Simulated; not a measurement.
# HfTi3N4: further runs on a relaxed guess

Aim: for this structure of HfTi3N4, compute bands, density of states and charges, tighten the relaxation and test it by its phonons.

Computed with an electronic-structure code (DFT PBE, scalar-relativistic, plane waves, PAW, unless a step's input says otherwise).

## (1) Starting point

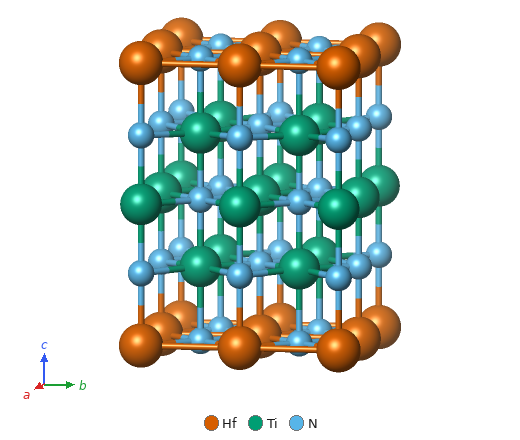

The starting structure, seen slightly off an axis (hafnium orange, titanium teal, nitrogen blue). 2×2×1 cells are drawn. Atoms on the faces are drawn again on the opposite ones.

As a file:

```
Hf Ti N
1.0
     3.07378    0.00000    0.00000
     0.00000    3.07378    0.00000
     0.00000    0.00000    8.67570
Hf Ti N
1 3 4
Direct
  0.00000 0.00000 0.00000
  0.50000 0.50000 0.26374
  0.00000 0.00000 0.50000
  0.50000 0.50000 0.73626
  0.00000 0.00000 0.25579
  0.50000 0.50000 0.50000
  0.00000 0.00000 0.74421
  0.50000 0.50000 0.00000
```

The cell was relaxed beforehand at this level, from a generated guess; it is a trial structure. At a tolerance of 0.05 Å it has space group P4/mmm (No. 123); it has 10.25 Å³/atom, an uncorrected energy of -1.68 eV/atom over the elements.

## (2) Bands, states and charges

File input.yaml:

```yaml
crystal:
  lattice:
    - [3.0737782918, 0.0, 0.0]
    - [0.0, 3.0737782918, 0.0]
    - [0.0, 0.0, 8.6756982119]
  atoms:
    - { symbol: Hf, position: [0.0, 0.0, 0.0] }
    - { symbol: Ti, position: [0.5, 0.5, 0.2637363008] }
    - { symbol: Ti, position: [0.0, 0.0, 0.5] }
    - { symbol: Ti, position: [0.5, 0.5, 0.7362636992] }
    - { symbol: "N", position: [0.0, 0.0, 0.2557942003] }
    - { symbol: "N", position: [0.5, 0.5, 0.5] }
    - { symbol: "N", position: [0.0, 0.0, 0.7442057997] }
    - { symbol: "N", position: [0.5, 0.5, 0.0] }
basis:
  ecutwfc: 420
kpoints:
  mp_grid: { grid: [12, 12, 6] }
  band_path:
    path:
      - [[0.0, 0.0, 0.0], [0.0, 0.5, 0.0], [0.5, 0.5, 0.0], [0.0, 0.0, 0.0], [0.0, 0.0, 0.5], [0.0, 0.5, 0.5], [0.5, 0.5, 0.5], [0.0, 0.0, 0.5]]
      - [[0.0, 0.5, 0.0], [0.0, 0.5, 0.5]]
      - [[0.5, 0.5, 0.0], [0.5, 0.5, 0.5]]
    npoints: 14
hamiltonian:
  xc: pbe
scf:
  occupations: { method: gaussian, width: 0.1 }
  n_extra_bands: 20
output:
  forces: true
  stress: true
  eigenvalues: true
  populations: true
  dos: { projected: true, de: 0.02, nscf_kmesh: { grid: [15, 15, 8] } }
  bader: true
  write_density: true
  write_potential: true
  elf: true
  volumetric_format: npy
```

Run with:

```console
$ dft run input.yaml --threads 1 --pin off --max-ram 2560MiB --backend cpu --events-out ev --progress --plain --runs-dir out
```

What it wrote, cut to the lines that bear on the results:

```text
Warning: RAYON_NUM_THREADS=1 ignored (pool sized by the plan → 1); use --threads N
scf.n_extra_bands = 20 over 41 filled bands (N_el = 82.0): the run solves 61 bands
[...]
Pseudopotentials: kind: paw
Pseudopotential: Hf, paw, valence charge 26, recommended cutoff 420 eV (normal), Hf.paw
Pseudopotential: Ti, paw, valence charge 12, recommended cutoff 420 eV (normal), Ti.paw
Pseudopotential: N, paw, valence charge 5, recommended cutoff 420 eV (normal), N.paw
Functional definition: PBE
[...]
Crystal: 8 atoms, lattice volume = 81.969 Å³
Basis set: ecut = 420 eV, 1629 PW (Γ), exchange–correlation on 48×48×120 points (8 copies of the dense FFT grid, shifted against one another)
Bands: 61, of which v1, the nominal top of the filled ones, is band 41 counted from 1 (40 counted from 0)
Symmetry: 16 space group operations
Space group: P4/mmm (ITA 123), of the structure as read, at distance tolerance 4.3e-5 Å
k-points: 112 of 864
[...]
SCF iter   1: F=—  HF=-24769.832062 eV  |F-HF|=—  |Δ(HF+E_count)|=         —  Δρ=3.90e-3  dr2=3.02e-2  ethr=1.77e-3  ⟨swp⟩=5.3  Hψ=21919  notcnv=0  defer=251
[...]
SCF iter   8: F=-24769.829943 eV  HF=-24769.829943 eV  |F-HF|=6.00e-9  |Δ(HF+E_count)|=   3.53e-8  Δρ=2.84e-6  dr2=1.10e-8  ethr=1.22e-10  ⟨swp⟩=11.8  Hψ=38548  notcnv=0
[...]
NSCF: frozen V_eff on 129 k-points
NSCF: frozen V_eff on 180 k-points
SCF converged after 8 iterations
Free energy (F): -24769.829943 eV
[...]
E sigma→0 (E₀):  -24769.822023 eV
Entropy (-TS):   -0.015839 eV (-1.980 meV/atom)
Fermi energy:    18.596585 eV
[...]
--- Forces (eV/Å), atoms counted from 1 ---
  atom   1  Hf    -0.00000000     0.00000000     0.00000000
  atom   2  Ti     0.00000000     0.00000000    -0.00823031
  atom   3  Ti    -0.00000000    -0.00000000     0.00000000
  atom   4  Ti     0.00000000     0.00000000     0.00823031
  atom   5  N      0.00000000     0.00000000     0.00874672
  atom   6  N      0.00000000     0.00000000     0.00000000
  atom   7  N      0.00000000     0.00000000    -0.00874672
  atom   8  N      0.00000000     0.00000000     0.00000000
[...]
--- Stress (GPa, compression-positive) ---
        0.000801       0.000000       0.000000
        0.000000       0.000801       0.000000
        0.000000       0.000000       0.010550
  P = ⅓ Tr σ = 0.0041 GPa (0.041 kbar)
--- Band table (eV; the first three rows and the last of 112) ---
[...]
--- Löwdin populations: 8 sites ---
  site symbol       q [e]
     0     Hf     25.2752
     1     Ti     11.1331
     2     Ti     11.1566
     3     Ti     11.1331
     4      N      5.7861
     5      N      5.7667
     6      N      5.7861
     7      N      5.7144
  spilling = 0.003034 (of n_electrons = 82.000000)
--- Bader charges: 8 sites ---
  site symbol  charge [e]  shift [e]
     0     Hf      2.0815     0.0041
     1     Ti      1.7094     0.0001
     2     Ti      1.7120     0.0002
     3     Ti      1.7094     0.0001
     4      N     -1.7950     0.0003
     5      N     -1.7647     0.0004
     6      N     -1.7950     0.0003
     7      N     -1.8577     0.0029
  estimated error of the sums over rays = 4.5e-4 e
```

It took 3.1 min on 1 thread of Arm Neoverse V1, shared host; peak memory 0.82 GiB.

Per atom:

| atom | Löwdin electrons | Bader charge (e) | Bader volume (Å³) |
| --- | --- | --- | --- |
| Hf1 | 25.28 | +2.08 | 10.5 |
| Ti2 | 11.13 | +1.71 | 8.4 |
| Ti3 | 11.16 | +1.71 | 8.3 |
| Ti4 | 11.13 | +1.71 | 8.4 |
| N5 | 5.79 | -1.79 | 11.8 |
| N6 | 5.77 | -1.76 | 11.4 |
| N7 | 5.79 | -1.79 | 11.8 |
| N8 | 5.71 | -1.86 | 11.4 |

The Löwdin counts miss 0.25 of the 82 electrons, which the atomic orbitals do not span, so they are no charges.

From bands.tsv, the levels nearest the Fermi level at the path's corners, in eV from the Fermi level:

| point | band 38 | band 39 | band 40 | band 41 | band 42 | band 43 | band 44 | band 45 |
| --- | --- | --- | --- | --- | --- | --- | --- | --- |
| Γ | -2.28 | -2.25 | -2.25 | -2.12 | -1.88 | -0.56 | -0.56 | -0.48 |
| X | -4.99 | -4.70 | 0.75 | 1.19 | 1.37 | 1.41 | 1.50 | 1.53 |
| M | -3.21 | -3.06 | -3.05 | -3.05 | 0.83 | 0.83 | 1.37 | 1.37 |
| Γ | -2.28 | -2.25 | -2.25 | -2.12 | -1.88 | -0.56 | -0.56 | -0.48 |
| Z | -2.92 | -2.75 | -2.74 | -2.74 | -1.14 | -0.83 | 0.11 | 0.11 |
| R | -5.15 | -4.94 | 1.02 | 1.05 | 1.23 | 1.25 | 1.27 | 1.28 |
| A | -4.16 | -4.16 | -1.46 | -1.46 | -0.73 | -0.73 | 2.05 | 2.13 |
| Z | -2.92 | -2.75 | -2.74 | -2.74 | -1.14 | -0.83 | 0.11 | 0.11 |
| X | -4.99 | -4.70 | 0.75 | 1.19 | 1.37 | 1.41 | 1.50 | 1.53 |
| R | -5.15 | -4.94 | 1.02 | 1.05 | 1.23 | 1.25 | 1.27 | 1.28 |
| M | -3.21 | -3.06 | -3.05 | -3.05 | 0.83 | 0.83 | 1.37 | 1.37 |
| A | -4.16 | -4.16 | -1.46 | -1.46 | -0.73 | -0.73 | 2.05 | 2.13 |

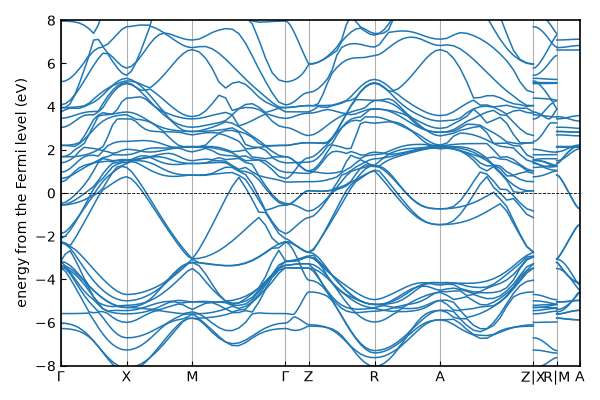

Bands along the path. Deeper bands lie below the window drawn.

States per cell in windows of 1 eV, from dos.tsv and pdos.tsv (zero at the Fermi level):

| from | to | total | Hf 5d | Ti 3d | N 2p |
| --- | --- | --- | --- | --- | --- |
| -8 | -7 | 1.85 | 0.25 | 0.28 | 1.02 |
| -7 | -6 | 4.27 | 0.35 | 0.64 | 2.68 |
| -6 | -5 | 8.29 | 0.71 | 1.73 | 5.46 |
| -5 | -4 | 6.86 | 0.39 | 1.71 | 4.54 |
| -4 | -3 | 2.47 | 0.13 | 0.45 | 1.81 |
| -3 | -2 | 0.48 | 0.05 | 0.20 | 0.23 |
| -2 | -1 | 1.22 | 0.14 | 0.80 | 0.25 |
| -1 | 0 | 2.49 | 0.26 | 1.79 | 0.37 |
| 0 | 1 | 4.78 | 0.35 | 3.74 | 0.56 |
| 1 | 2 | 9.06 | 0.37 | 7.62 | 0.85 |
| 2 | 3 | 5.98 | 0.63 | 4.29 | 0.75 |
| 3 | 4 | 7.27 | 1.93 | 3.38 | 1.23 |
| 4 | 5 | 4.60 | 0.97 | 2.04 | 1.15 |

The solved bands begin to run out at 6.0 eV, so nothing above is shown.

Below -8 eV lie 54 or so more states.

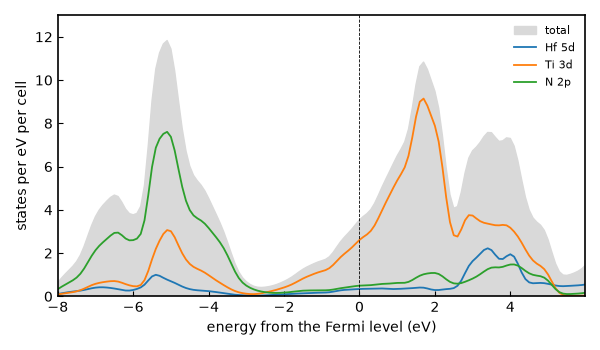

Total and projected density of states, smoothed over about 0.40 eV.

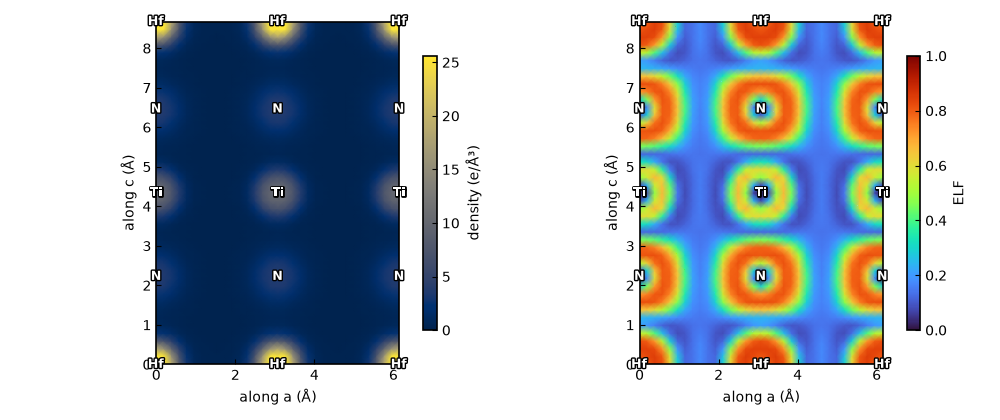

Density (left) and ELF (right) in a lattice plane of the grid's cell (edges 3.07 and 8.68 Å, at 0.000 of the third edge), which holds Hf and Ti and N. Only atoms in the plane are labelled; the density scale stops at 25.61 e/Å³. Both are smooth fields of the valence electrons: close to the nuclei they are not physical.

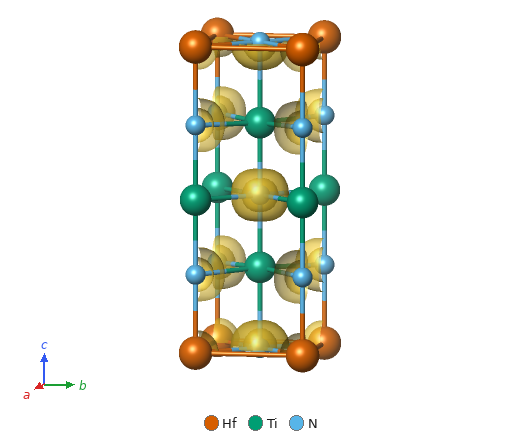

Surface of ELF = 0.76, drawn in one cell.

Maxima of ELF outside the ion cores: 0.82 in the shell around N, 0.7 Å from N.

## (3) Variant: n_extra_bands 4

File input.yaml:

```yaml
crystal:
  lattice:
    - [3.0737782918, 0.0, 0.0]
    - [0.0, 3.0737782918, 0.0]
    - [0.0, 0.0, 8.6756982119]
  atoms:
    - { symbol: Hf, position: [0.0, 0.0, 0.0] }
    - { symbol: Ti, position: [0.5, 0.5, 0.2637363008] }
    - { symbol: Ti, position: [0.0, 0.0, 0.5] }
    - { symbol: Ti, position: [0.5, 0.5, 0.7362636992] }
    - { symbol: "N", position: [0.0, 0.0, 0.2557942003] }
    - { symbol: "N", position: [0.5, 0.5, 0.5] }
    - { symbol: "N", position: [0.0, 0.0, 0.7442057997] }
    - { symbol: "N", position: [0.5, 0.5, 0.0] }
basis:
  ecutwfc: 420
kpoints:
  mp_grid: { grid: [12, 12, 6] }
hamiltonian:
  xc: pbe
scf:
  occupations: { method: gaussian, width: 0.1 }
  n_extra_bands: 4
output:
  forces: true
  eigenvalues: true
  stress: true
```

Run with:

```console
$ dft run input.yaml --threads 1 --pin off --max-ram 2560MiB --backend cpu --events-out ev --progress --plain --runs-dir out
```

What it wrote, cut to the lines that bear on the results:

```text
Warning: RAYON_NUM_THREADS=1 ignored (pool sized by the plan → 1); use --threads N
scf.n_extra_bands = 4 over 41 filled bands (N_el = 82.0): the run solves 45 bands
[...]
[... 5 set-up lines as earlier in the session ...]
[...]
Crystal: 8 atoms, lattice volume = 81.969 Å³
Basis set: ecut = 420 eV, 1629 PW (Γ), exchange–correlation on 48×48×120 points (8 copies of the dense FFT grid, shifted against one another)
Bands: 45, of which v1, the nominal top of the filled ones, is band 41 counted from 1 (40 counted from 0)
[... 2 set-up lines as earlier in the session ...]
[...]
SCF converged after 8 iterations
Free energy (F): -24769.829943 eV
[...]
E sigma→0 (E₀):  -24769.822023 eV
Entropy (-TS):   -0.015839 eV (-1.980 meV/atom)
Fermi energy:    18.596589 eV
[...]
--- Forces (eV/Å), atoms counted from 1 ---
  atom   1  Hf    -0.00000000    -0.00000000     0.00000000
  atom   2  Ti     0.00000000     0.00000000    -0.00830653
  atom   3  Ti    -0.00000000    -0.00000000     0.00000000
  atom   4  Ti     0.00000000     0.00000000     0.00830653
  atom   5  N      0.00000000     0.00000000     0.00878984
  atom   6  N      0.00000000     0.00000000     0.00000000
  atom   7  N      0.00000000     0.00000000    -0.00878984
  atom   8  N     -0.00000000    -0.00000000     0.00000000
[...]
--- Stress (GPa, compression-positive) ---
        0.000768       0.000000       0.000000
        0.000000       0.000768       0.000000
        0.000000       0.000000       0.010557
  P = ⅓ Tr σ = 0.0040 GPa (0.040 kbar)
--- Band table (eV; the first three rows and the last of 112) ---
[...]
```

Wall time 30 s (1 thread of Arm Neoverse V1, shared host); peak memory 0.58 GiB.

| run | ending | energy change | pressure (GPa) | gap (eV) | force (eV/Å) | cycles | time |
| --- | --- | --- | --- | --- | --- | --- | --- |
| step 2 | converged | 0 | 0.0 | 0.00 | 0.01 | 8 | 3.1 min |
| variant | converged | 0.0 meV/atom | 0.0 | 0.00 | 0.01 | 8 | 30 s |

Energy and cycle count are those of the reference, so the change (band count) left the result and the number of cycles as they were.

## (4) Relaxing to 0.001 eV/Å, on the response runs' mesh and smearing

File input.yaml:

```yaml
crystal:
  lattice:
    - [3.0737782918, 0.0, 0.0]
    - [0.0, 3.0737782918, 0.0]
    - [0.0, 0.0, 8.6756982119]
  atoms:
    - { symbol: Hf, position: [0.0, 0.0, 0.0] }
    - { symbol: Ti, position: [0.5, 0.5, 0.2637363008] }
    - { symbol: Ti, position: [0.0, 0.0, 0.5] }
    - { symbol: Ti, position: [0.5, 0.5, 0.7362636992] }
    - { symbol: "N", position: [0.0, 0.0, 0.2557942003] }
    - { symbol: "N", position: [0.5, 0.5, 0.5] }
    - { symbol: "N", position: [0.0, 0.0, 0.7442057997] }
    - { symbol: "N", position: [0.5, 0.5, 0.0] }
basis:
  ecutwfc: 420
kpoints:
  mp_grid: { grid: [12, 12, 6] }
hamiltonian:
  xc: pbe
scf:
  occupations: { method: fermi_dirac, width: 0.15 }
output:
  forces: true
  stress: true
  eigenvalues: true
relax:
  adjacent_minimum: "off"
  f_tol: 0.001
  max_steps: 60
  cell: { stress_tol: 0.01 }
```

Run with:

```console
$ dft run input.yaml --threads 1 --pin off --max-ram 2560MiB --backend cpu --events-out ev --progress --plain --runs-dir out
```

What it wrote, cut to the lines that bear on the results:

```text
Warning: RAYON_NUM_THREADS=1 ignored (pool sized by the plan → 1); use --threads N
band count auto-derived: 51 (N_el = 82.0; filled up to band 41; 50 by the electrons, moments and atoms)
[...]
[... 5 set-up lines as earlier in the session ...]
[...]
Crystal: 8 atoms, lattice volume = 81.969 Å³
Basis set: ecut = 420 eV, 1629 PW (Γ), exchange–correlation on 48×48×120 points (8 copies of the dense FFT grid, shifted against one another)
Bands: 51, of which v1, the nominal top of the filled ones, is band 41 counted from 1 (40 counted from 0)
[... 1 set-up line as earlier in the session ...]
[...]
--- Band table (eV; the first three rows and the last of 112) ---
[...]
--- Relaxed structure (5 steps of the walk, 4 accepted, 1 SCFs on fresh bases) ---
  F+E_penalty+E_count = -24769.94313986 eV   max|allowed force component| = 1.336e-4 eV/Å   (the final SCF, on the basis selected at the relaxed cell)
  cell:  # Å, volume = 82.0740 Å³
    - [3.0756289918066826, 0.0, 0.0]
    - [0.0, 3.0756289918066826, 0.0]
    - [0.0, 0.0, 8.676361507860085]
  atoms:
    - { symbol: Hf, position: [2.7152283276588667e-37, 8.795810075514637e-38, -3.905313101336189e-22] }
    - { symbol: Ti, position: [0.5, 0.5, 0.2637626715720467] }
    - { symbol: Ti, position: [-3.403596072699142e-37, -1.8738899726096403e-37, 0.5000000000000001] }
    - { symbol: Ti, position: [0.5, 0.5, 0.7362373284279534] }
    - { symbol: N, position: [2.1033458876230656e-37, -3.8242652502237555e-39, 0.25578340087137547] }
    - { symbol: N, position: [0.5, 0.5, 0.5000000000000001] }
    - { symbol: N, position: [2.1033458876230656e-37, 2.6769856751566287e-38, 0.7442165991286248] }
    - { symbol: N, position: [0.5, 0.5, -3.905313101336189e-22] }
```

Run time: 3.4 min. Hardware: 1 thread of Arm Neoverse V1, shared host; peak memory 0.63 GiB.

Step by step:

| step | E - E(step 1) (eV/cell) | largest force component (eV/Å) | pressure (GPa) | volume (Å³) |
| --- | --- | --- | --- | --- |
| 1 | 0.0000 | 0.0015 | 0.34 | 81.97 |
| 2 | 0.0002 | 0.0038 | 0.00 | 82.07 |
| 3 | 0.0002 | 0.0013 | -0.01 | 82.08 |
| 4 | 0.0002 | 0.0028 | 0.02 | 82.07 |
| 5 | 0.0002 | 0.0001 | 0.00 | 82.07 |
| 6 | -0.0002 | 0.0001 | 0.01 | 82.07 |

Step 1 is the start. Step 6 repeats the geometry before it on a plane-wave basis chosen anew for that cell, so its energy need not be comparable with the rows above. Step 4 was tried and not accepted.

|  | before | after | change |
| --- | --- | --- | --- |
| a (Å) | 3.074 | 3.076 | +0.1 % |
| b (Å) | 3.074 | 3.076 | +0.1 % |
| c (Å) | 8.676 | 8.676 | 0.0 % |
| volume (Å³/atom) | 10.25 | 10.26 | +0.1 % |
| shortest distance (Å) | 2.050 | 2.050 | 0.0 % |
| space group (0.01 Å) | P4/mmm | P4/mmm | same |

The run keeps the 16 symmetry operations of the start, so it could not have lowered the symmetry.

[end of part 1 of 2]
